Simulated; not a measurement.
**SnH$_{4}$ (charge +1): single-point calculation**

- system: SnH$_{4}$, charge +1, multiplicity 2
- method: RPA (PBE)/def2-TZVPP, UKS, core potentials def2-TZVPP

The geometry was optimised with B3LYP/def2-SVP.

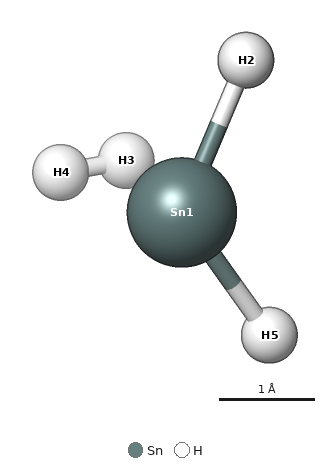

*The structure (ball-and-stick view, seen at a tilt; atoms are numbered from 1 in the order of the input). Sticks mark near contacts.*

## Input file
```yaml
crystal:
  periodic: [false, false, false]
  atoms:
    - {symbol: Sn, position_ang: [1.004427, -0.007903, -0.073590]}
    - {symbol: H, position_ang: [0.797635, -0.870437, 1.422732]}
    - {symbol: H, position_ang: [-1.386638, -0.219271, -0.301775]}
    - {symbol: H, position_ang: [-1.118267, -0.605976, -0.918808]}
    - {symbol: H, position_ang: [0.702843, 1.703567, -0.128570]}
basis:
  gaussian: {orbitals: def2-TZVPP}
total_charge: 1
magnetization: {spin_polarized: true, initial_magnetization: 1}
hamiltonian: {xc: pbe}
correlation: {method: rpa, frozen_orbitals: {H: 0, Sn: 4}}
```

Machine: 1 thread of Arm Neoverse V1, 24 GiB of memory available, shared host.

Command:
```bash
dft run molecule.yaml --threads 1 --pin off --max-ram 3480MiB --events-out events.jsonl --progress --plain --runs-dir runs
```

## The program's output
```
Functional definition: PBE
  name "PBE"
  parameter kappa = 0.804
  parameter beta = 0.06672455060314922
  exchange = pbe_x(kappa = kappa, mu = beta*pi^2/3)
  correlation = pbe_c(beta = beta)
765 factors; integrals over basis functions are off by at most 9.3e-4 eV
mean field evaluation 1: about -5884.7264 eV, gradient 1.5e1 eV
mean field evaluation 2: about -5884.7165 eV, gradient 1.5e1 eV
mean field evaluation 4: about -5886.1983 eV, gradient 2.4e0 eV
mean field evaluation 8: about -5886.2195 eV, gradient 1.1e-1 eV
mean field evaluation 16: about -5886.2196 eV, gradient 1.1e-4 eV
mean field -5886.21959645 eV, -216.3145803466 hartree, gradient 3.8e-6 eV, S^2 0.752043; 0 other end points of the search recorded, 0 dependent functions left out
4 core orbitals not correlated: weight in the atoms' cores, before any rotation towards them, 1.000 or more for the frozen orbitals, at most 0.000 for the correlated occupied ones
reference -5858.88145022 eV, -215.3099220030 hartree; 9, 8 occupied and 93, 94 virtual orbitals, 765 factors
Total energy: -5872.96239126 eV, -215.8273870420 hartree
```

## Summary

```tsv
quantity	value
outcome	converged
total energy	−215.827387 hartree
SCF energy	−216.314582 hartree
correlation energy	−0.517465 hartree
basis functions	106
⟨S²⟩	0.752
SCF solution under orbital rotations	stable
wall time	3.9 s
peak memory	0.16 GiB
```
